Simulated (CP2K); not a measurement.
# Near-edge X-ray absorption of chlorooxirane by TDDFT, part 2 of 3

Aim: the absorption lines of gas-phase chlorooxirane (Cl L₂,₃ and C K edges), atom by atom, and how they depend on functional, basis and the core-level correction.

CP2K 2026.2; core excitations of chlorooxirane by linear-response TDDFT with core-valence separation.

So far. Step 2 (Geometry): The optimisation converged. Bond lengths (Å): Cl1–C2 1.778, C2–C3 1.467, C2–O4 1.413, C3–O4 1.467, C–H 1.091 to 1.093. Step 4 (GW2X correction, Cl L₂,₃ edge): The lowest line over the strength cut lies at 202.80 eV, against 199.03 eV (PBEh(45%), aug-pc-1).

## (5) C K edge, PBEh(45%), aug-pc-1

Level of this step: core excitations by linear-response TDDFT with core-valence separation, all-electron GAPW, PBEh(45%) (CP2K).

One atom of each bonding pattern is excited: C2 (bonded to C, Cl, O and H) and C3 (bonded to C, O and 2 H).

run.inp reads:

```
&GLOBAL
  PROJECT mol
  RUN_TYPE ENERGY
  PRINT_LEVEL LOW
  PREFERRED_DIAG_LIBRARY SCALAPACK
&END GLOBAL
&FORCE_EVAL
  &DFT
    BASIS_SET_FILE_NAME EMSL_BASIS_SETS
    POTENTIAL_FILE_NAME POTENTIAL
    AUTO_BASIS RI_XAS MEDIUM
    CHARGE 0
    &MGRID
      CUTOFF 300
      REL_CUTOFF 50
      NGRIDS 5
    &END MGRID
    &QS
      METHOD GAPW
    &END QS
    &POISSON
      PERIODIC NONE
      PSOLVER WAVELET
    &END POISSON
    &SCF
      SCF_GUESS ATOMIC
      EPS_SCF 1.0E-07
      MAX_SCF 60
    &END SCF
    &XC
      &XC_FUNCTIONAL
        &HYB_GGA_XC_PBEH
          _BETA 0.45
        &END HYB_GGA_XC_PBEH
      &END XC_FUNCTIONAL
      &HF
        FRACTION 0.45
        &MEMORY
          MAX_MEMORY 4800
        &END MEMORY
      &END HF
    &END XC
    &XAS_TDP
      &DONOR_STATES
        DEFINE_EXCITED BY_INDEX
        ATOM_LIST 2 3
        STATE_TYPES 1s 1s
        N_SEARCH 8
        LOCALIZE
      &END DONOR_STATES
      TAMM_DANCOFF T
      N_EXCITED 30
      GRID C 150 200
      &KERNEL
        RI_REGION 3
        &XC_FUNCTIONAL
          &HYB_GGA_XC_PBEH
            _BETA 0.45
          &END HYB_GGA_XC_PBEH
        &END XC_FUNCTIONAL
        &EXACT_EXCHANGE
          FRACTION 0.45
        &END EXACT_EXCHANGE
      &END KERNEL
    &END XAS_TDP
    &LOCALIZE
    &END LOCALIZE
  &END DFT
  &SUBSYS
    &CELL
      ABC 12 12 12
      PERIODIC NONE
    &END CELL
    &TOPOLOGY
      &CENTER_COORDINATES
      &END CENTER_COORDINATES
    &END TOPOLOGY
    &COORD
      Cl    1.821561   -1.109865   -0.145252
      C     0.638485    0.207248    0.023660
      C    -0.796316   -0.070085   -0.103005
      O    -0.160832    0.210207    1.188658
      H     1.084614    1.159944   -0.265534
      H    -1.474048    0.708684   -0.461515
      H    -1.113464   -1.106133   -0.237012
    &END COORD
    &KIND Cl
      BASIS_SET aug-pc-1
      POTENTIAL ALL
    &END KIND
    &KIND C
      BASIS_SET aug-pc-1
      POTENTIAL ALL
    &END KIND
    &KIND O
      BASIS_SET aug-pc-1
      POTENTIAL ALL
    &END KIND
    &KIND H
      BASIS_SET aug-pc-1
      POTENTIAL ALL
    &END KIND
  &END SUBSYS
&END FORCE_EVAL
```

Run with:

```bash
> OMP_NUM_THREADS=2 cp2k.psmp -i run.inp -o run.out
```

Numbers of over 12 decimals in the logs are rounded to 6 here.

Output:

```text
 [... SCF ...]
 Total energy:                                              -613.081185
 [...]
  # Start of calculations for donor state of type 1s for atom   2 of kind C
    The following localized MO(s) have been associated with the donor state(s)
    based on the overlap with the components of a minimal STO basis:
                                             Spin   MO index     overlap(sum)
                                                1          3          0.99332
[...]
Mulliken population analysis retricted to the associated MO(s) yields:
                                                  Spin  MO index     charge
                                                     1         4      0.996
    Calculations done:
    First singlet XAS excitation energy (eV):                284.126702
  !===========================================================================!
  !     End of TDDFPT driven X-rays absorption spectroscopy calculations      !
  !===========================================================================!
 ENERGY| Total FORCE_EVAL ( QS ) energy [hartree]           -613.081185
```

Elapsed: 38 s, on 2 threads of Arm Neoverse V2, shared host; peak memory 1.3 GiB; 63 s of CPU time.

123 basis functions. The leading line of an atom is its first one with 35 % of the strongest within 2.5 eV of its lowest line over the strength cut. The first lines with a strength over 0.0015, states within 0.01 eV together:

| atom | energy (eV) | states | strength, one atom |
| --- | --- | --- | --- |
| C2 (bonded to C, Cl, O and H) | 284.86 | 1 | 0.0594 |
|  | 286.21 | 1 | 0.0562 |
|  | 286.97 | 1 | 0.0166 |
|  | 287.38 | 1 | 0.0089 |
|  | 289.21 | 1 | 0.0093 |
|  | 289.37 | 1 | 0.0029 |
|  | 289.48 | 1 | 0.0047 |
| C3 (bonded to C, O and 2 H) | 284.13 | 1 | 0.0524 |
|  | 285.55 | 1 | 0.0108 |
|  | 285.87 | 1 | 0.0196 |
|  | 286.24 | 1 | 0.0085 |
|  | 286.61 | 1 | 0.0130 |
|  | 286.95 | 1 | 0.0027 |
|  | 287.74 | 1 | 0.0087 |

On this uncorrected scale the thresholds (GW2X ionisation energy less its shift, from the run below) lie at C2 289.2 and C3 287.8 eV; lines above them are discretised continuum.

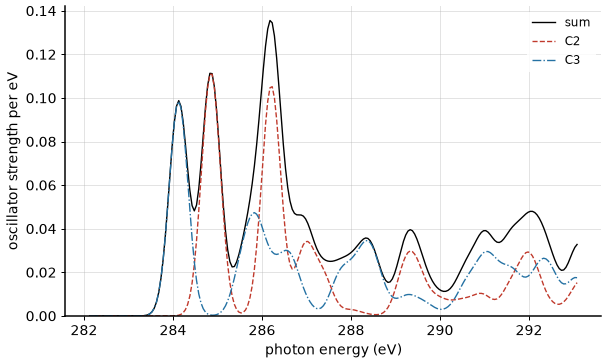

The C K spectrum of all atoms, Gaussian full width 0.5 eV.

## (6) GW2X correction, C K edge

Changed: GW2X switched on. The orbitals of the earlier run with this functional and basis are copied in, so most of the SCF is skipped.

run.inp: that of step 5 with these lines changed.

```diff
@@ -25,3 +25,3 @@
     &SCF
-      SCF_GUESS ATOMIC
+      SCF_GUESS RESTART
       EPS_SCF 1.0E-07
@@ -64,2 +64,4 @@
       &END KERNEL
+      &GW2X
+      &END GW2X
     &END XAS_TDP
```

Output:

```text
 [... SCF ...]
 Total energy:                                              -613.081185
 [...]
  # Start of calculations for donor state of type 1s for atom   2 of kind C
    The following localized MO(s) have been associated with the donor state(s)
    based on the overlap with the components of a minimal STO basis:
                                             Spin   MO index     overlap(sum)
                                                1          3          0.99332
[...]
4                        0.000000
      Final GW2X shift for this donor MO (eV):   6.118089
    Calculations done:
    First singlet XAS excitation energy (eV):                290.244793
    Ionization potentials for XPS (GW2X):                    293.950797
  !===========================================================================!
  !     End of TDDFPT driven X-rays absorption spectroscopy calculations      !
  !===========================================================================!
 ENERGY| Total FORCE_EVAL ( QS ) energy [hartree]           -611.735450
```

Wall time 17 s (2 threads); peak memory 1.3 GiB.

The closing ENERGY line (-611.735 Ha) differs from the SCF total energy (-613.081 Ha); it is printed after the GW2X step and isn't used here.

Against PBEh(45%) in aug-pc-1, the leading lines move by +5.62 eV (C2, to 290.48) and +6.12 eV (C3, to 290.25).

| atom | GW2X shift (eV) | core ionisation energy (eV) | leading line (eV) | term value (eV) |
| --- | --- | --- | --- | --- |
| C2 | 5.62 | 294.81 | 290.48 | 4.33 |
| C3 | 6.12 | 293.95 | 290.25 | 3.70 |

## (7) Another functional, Cl L₂,₃ edge

Changed: functional from PBEh(45%) to BHandHLYP.

run.inp reads:

```
&GLOBAL
  PROJECT mol
  RUN_TYPE ENERGY
  PRINT_LEVEL LOW
  PREFERRED_DIAG_LIBRARY SCALAPACK
&END GLOBAL
&FORCE_EVAL
  &DFT
    BASIS_SET_FILE_NAME EMSL_BASIS_SETS
    POTENTIAL_FILE_NAME POTENTIAL
    AUTO_BASIS RI_XAS MEDIUM
    CHARGE 0
    &MGRID
      CUTOFF 300
      REL_CUTOFF 50
      NGRIDS 5
    &END MGRID
    &QS
      METHOD GAPW
    &END QS
    &POISSON
      PERIODIC NONE
      PSOLVER WAVELET
    &END POISSON
    &SCF
      SCF_GUESS ATOMIC
      EPS_SCF 1.0E-07
      MAX_SCF 60
    &END SCF
    &RELATIVISTIC
      METHOD ZORA
      ZORA_TYPE MP
      TRANSFORMATION ATOM
    &END RELATIVISTIC
    &XC
      &XC_FUNCTIONAL
        &HYB_GGA_XC_BHANDHLYP
        &END HYB_GGA_XC_BHANDHLYP
      &END XC_FUNCTIONAL
      &HF
        FRACTION 0.5
        &MEMORY
          MAX_MEMORY 4800
        &END MEMORY
      &END HF
    &END XC
    &XAS_TDP
      &DONOR_STATES
        DEFINE_EXCITED BY_INDEX
        ATOM_LIST 1
        STATE_TYPES 2p
        N_SEARCH 8
        LOCALIZE
      &END DONOR_STATES
      TAMM_DANCOFF T
      N_EXCITED 16
      EXCITATIONS RCS_SINGLET
      EXCITATIONS RCS_TRIPLET
      SOC
      GRID Cl 150 200
      &KERNEL
        RI_REGION 3
        &XC_FUNCTIONAL
          &HYB_GGA_XC_BHANDHLYP
          &END HYB_GGA_XC_BHANDHLYP
        &END XC_FUNCTIONAL
        &EXACT_EXCHANGE
          FRACTION 0.5
        &END EXACT_EXCHANGE
      &END KERNEL
    &END XAS_TDP
    &LOCALIZE
    &END LOCALIZE
  &END DFT
  &SUBSYS
    &CELL
      ABC 12 12 12
      PERIODIC NONE
    &END CELL
    &TOPOLOGY
      &CENTER_COORDINATES
      &END CENTER_COORDINATES
    &END TOPOLOGY
    &COORD
      Cl    1.821561   -1.109865   -0.145252
      C     0.638485    0.207248    0.023660
      C    -0.796316   -0.070085   -0.103005
      O    -0.160832    0.210207    1.188658
      H     1.084614    1.159944   -0.265534
      H    -1.474048    0.708684   -0.461515
      H    -1.113464   -1.106133   -0.237012
    &END COORD
    &KIND Cl
      BASIS_SET aug-pc-1
      POTENTIAL ALL
    &END KIND
    &KIND C
      BASIS_SET aug-pc-1
      POTENTIAL ALL
    &END KIND
    &KIND O
      BASIS_SET aug-pc-1
      POTENTIAL ALL
    &END KIND
    &KIND H
      BASIS_SET aug-pc-1
      POTENTIAL ALL
    &END KIND
  &END SUBSYS
&END FORCE_EVAL
```

Output:

```text
 [... SCF ...]
 Total energy:                                              -615.413866
 [...]
  # Start of calculations for donor state of type 2p for atom   1 of kind Cl
    The following localized MO(s) have been associated with the donor state(s)
    based on the overlap with the components of a minimal STO basis:
                                             Spin   MO index     overlap(sum)
                                                1          6          1.71740
[...]
1         8      1.000
    Calculations done:
    First singlet XAS excitation energy (eV):                200.854823
    First triplet XAS excitation energy (eV):                200.633242
    First SOC XAS excitation energy (eV):                    200.112437
  !===========================================================================!
  !     End of TDDFPT driven X-rays absorption spectroscopy calculations      !
  !===========================================================================!
 ENERGY| Total FORCE_EVAL ( QS ) energy [hartree]           -615.413866
```

The job ended after 33 s (2 threads; peak memory 1.3 GiB).

The lowest line over the strength cut lies at 200.25 eV, against 199.03 eV (PBEh(45%), aug-pc-1).

## (8) Another functional, C K edge

Changed: functional from PBEh(45%) to PBEh(60%).

run.inp: that of step 5 with these lines changed.

```diff
@@ -32,3 +32,3 @@
         &HYB_GGA_XC_PBEH
-          _BETA 0.45
+          _BETA 0.60
         &END HYB_GGA_XC_PBEH
@@ -36,3 +36,3 @@
       &HF
-        FRACTION 0.45
+        FRACTION 0.6
         &MEMORY
@@ -57,3 +57,3 @@
           &HYB_GGA_XC_PBEH
-            _BETA 0.45
+            _BETA 0.60
           &END HYB_GGA_XC_PBEH
@@ -61,3 +61,3 @@
         &EXACT_EXCHANGE
-          FRACTION 0.45
+          FRACTION 0.6
         &END EXACT_EXCHANGE
```

Output:

```text
 [... SCF ...]
 Total energy:                                              -613.105738
 [...]
  # Start of calculations for donor state of type 1s for atom   2 of kind C
    The following localized MO(s) have been associated with the donor state(s)
    based on the overlap with the components of a minimal STO basis:
                                             Spin   MO index     overlap(sum)
                                                1          3          0.99417
[...]
Mulliken population analysis retricted to the associated MO(s) yields:
                                                  Spin  MO index     charge
                                                     1         4      0.996
    Calculations done:
    First singlet XAS excitation energy (eV):                288.017675
  !===========================================================================!
  !     End of TDDFPT driven X-rays absorption spectroscopy calculations      !
  !===========================================================================!
 ENERGY| Total FORCE_EVAL ( QS ) energy [hartree]           -613.105738
```

It took 38 s on 2 threads; peak memory 1.3 GiB.

Against PBEh(45%) in aug-pc-1, the leading lines move by +3.83 eV (C2, to 288.69) and +3.89 eV (C3, to 288.02); the strength of C2's goes from 0.0594 to 0.0692. The next line of C2 over the strength cut lies 1.47 eV higher, against 1.35.

## (9) GW2X on another functional, Cl L₂,₃ edge

Changed: functional from PBEh(45%) to BHandHLYP and GW2X switched on. The orbitals of the earlier run with this functional and basis are copied in, so most of the SCF is skipped.

run.inp reads:

```
&GLOBAL
  PROJECT mol
  RUN_TYPE ENERGY
  PRINT_LEVEL LOW
  PREFERRED_DIAG_LIBRARY SCALAPACK
&END GLOBAL
&FORCE_EVAL
  &DFT
    BASIS_SET_FILE_NAME EMSL_BASIS_SETS
    POTENTIAL_FILE_NAME POTENTIAL
    AUTO_BASIS RI_XAS MEDIUM
    CHARGE 0
    &MGRID
      CUTOFF 300
      REL_CUTOFF 50
      NGRIDS 5
    &END MGRID
    &QS
      METHOD GAPW
    &END QS
    &POISSON
      PERIODIC NONE
      PSOLVER WAVELET
    &END POISSON
    &SCF
      SCF_GUESS RESTART
      EPS_SCF 1.0E-07
      MAX_SCF 60
    &END SCF
    &RELATIVISTIC
      METHOD ZORA
      ZORA_TYPE MP
      TRANSFORMATION ATOM
    &END RELATIVISTIC
    &XC
      &XC_FUNCTIONAL
        &HYB_GGA_XC_BHANDHLYP
        &END HYB_GGA_XC_BHANDHLYP
      &END XC_FUNCTIONAL
      &HF
        FRACTION 0.5
        &MEMORY
          MAX_MEMORY 4800
        &END MEMORY
      &END HF
    &END XC
    &XAS_TDP
      &DONOR_STATES
        DEFINE_EXCITED BY_INDEX
        ATOM_LIST 1
        STATE_TYPES 2p
        N_SEARCH 8
        LOCALIZE
      &END DONOR_STATES
      TAMM_DANCOFF T
      N_EXCITED 16
      EXCITATIONS RCS_SINGLET
      EXCITATIONS RCS_TRIPLET
      SOC
      GRID Cl 150 200
      &KERNEL
        RI_REGION 3
        &XC_FUNCTIONAL
          &HYB_GGA_XC_BHANDHLYP
          &END HYB_GGA_XC_BHANDHLYP
        &END XC_FUNCTIONAL
        &EXACT_EXCHANGE
          FRACTION 0.5
        &END EXACT_EXCHANGE
      &END KERNEL
      &GW2X
      &END GW2X
    &END XAS_TDP
    &LOCALIZE
    &END LOCALIZE
  &END DFT
  &SUBSYS
    &CELL
      ABC 12 12 12
      PERIODIC NONE
    &END CELL
    &TOPOLOGY
      &CENTER_COORDINATES
      &END CENTER_COORDINATES
    &END TOPOLOGY
    &COORD
      Cl    1.821561   -1.109865   -0.145252
      C     0.638485    0.207248    0.023660
      C    -0.796316   -0.070085   -0.103005
      O    -0.160832    0.210207    1.188658
      H     1.084614    1.159944   -0.265534
      H    -1.474048    0.708684   -0.461515
      H    -1.113464   -1.106133   -0.237012
    &END COORD
    &KIND Cl
      BASIS_SET aug-pc-1
      POTENTIAL ALL
    &END KIND
    &KIND C
      BASIS_SET aug-pc-1
      POTENTIAL ALL
    &END KIND
    &KIND O
      BASIS_SET aug-pc-1
      POTENTIAL ALL
    &END KIND
    &KIND H
      BASIS_SET aug-pc-1
      POTENTIAL ALL
    &END KIND
  &END SUBSYS
&END FORCE_EVAL
```

Output:

```text
 [... SCF ...]
 Total energy:                                              -615.413866
 [...]
  # Start of calculations for donor state of type 2p for atom   1 of kind Cl
    The following localized MO(s) have been associated with the donor state(s)
    based on the overlap with the components of a minimal STO basis:
                                             Spin   MO index     overlap(sum)
                                                1          6          1.71740
[...]
First SOC XAS excitation energy (eV):                    202.288108
    Ionization potentials for XPS (GW2X + SOC):              208.617426
                                                             207.161214
                                                             207.027653
  !===========================================================================!
  !     End of TDDFPT driven X-rays absorption spectroscopy calculations      !
  !===========================================================================!
 ENERGY| Total FORCE_EVAL ( QS ) energy [hartree]           -613.873123
```

The job ended after 14 s (2 threads; peak memory 1.2 GiB; 22 s of CPU time).

The closing ENERGY line (-613.873 Ha) differs from the SCF total energy (-615.414 Ha); it is printed after the GW2X step and isn't used here.

The lowest line over the strength cut lies at 202.46 eV, against 199.03 eV (PBEh(45%), aug-pc-1).

Core ionisation energies at this level: Cl1 207.03/207.16/208.62 eV; the 2p½ level lies 1.52 eV above the 2p3/2 pair.

## (10) GW2X on another functional, C K edge

Changed: functional from PBEh(45%) to PBEh(60%) and GW2X switched on. The orbitals of the earlier run with this functional and basis are copied in, so most of the SCF is skipped.

run.inp: that of step 5 with these lines changed.

```diff
@@ -25,3 +25,3 @@
     &SCF
-      SCF_GUESS ATOMIC
+      SCF_GUESS RESTART
       EPS_SCF 1.0E-07
@@ -32,3 +32,3 @@
         &HYB_GGA_XC_PBEH
-          _BETA 0.45
+          _BETA 0.60
         &END HYB_GGA_XC_PBEH
@@ -36,3 +36,3 @@
       &HF
-        FRACTION 0.45
+        FRACTION 0.6
         &MEMORY
@@ -57,3 +57,3 @@
           &HYB_GGA_XC_PBEH
-            _BETA 0.45
+            _BETA 0.60
           &END HYB_GGA_XC_PBEH
@@ -61,5 +61,7 @@
         &EXACT_EXCHANGE
-          FRACTION 0.45
+          FRACTION 0.6
         &END EXACT_EXCHANGE
       &END KERNEL
+      &GW2X
+      &END GW2X
     &END XAS_TDP
```

Output:

```text
 [... SCF ...]
 Total energy:                                              -613.105738
 [...]
  # Start of calculations for donor state of type 1s for atom   2 of kind C
    The following localized MO(s) have been associated with the donor state(s)
    based on the overlap with the components of a minimal STO basis:
                                             Spin   MO index     overlap(sum)
                                                1          3          0.99417
[...]
3                        0.009812
      Final GW2X shift for this donor MO (eV):   0.746981
    Calculations done:
    First singlet XAS excitation energy (eV):                288.764657
    Ionization potentials for XPS (GW2X):                    294.145178
  !===========================================================================!
  !     End of TDDFPT driven X-rays absorption spectroscopy calculations      !
  !===========================================================================!
 ENERGY| Total FORCE_EVAL ( QS ) energy [hartree]           -611.739902
```

Run time: 16 s. Hardware: 2 threads; peak memory 1.3 GiB.

The closing ENERGY line (-611.740 Ha) differs from the SCF total energy (-613.106 Ha); it is printed after the GW2X step and isn't used here.

Against PBEh(45%) in aug-pc-1, the leading lines move by +4.08 eV (C2, to 288.94) and +4.63 eV (C3, to 288.76). The next line of C2 over the strength cut lies 1.47 eV higher, against 1.35.

| atom | GW2X shift (eV) | core ionisation energy (eV) | leading line (eV) | term value (eV) |
| --- | --- | --- | --- | --- |
| C2 | 0.25 | 295.03 | 288.94 | 6.09 |
| C3 | 0.75 | 294.15 | 288.76 | 5.39 |

[end of part 2 of 3]

[Banner, clock and machine lines of the logs are left out without a mark of their own.]

[Logs are printed without paths, hosts, clocks, repeated set-up lines and the standing remarks that a program may print on its own settings, such as how far it seeks lower states.]

[Hosts, paths, dates, database ids (printed as entryN), source tags and the programs' standing remarks are cut or masked in the printed files.]
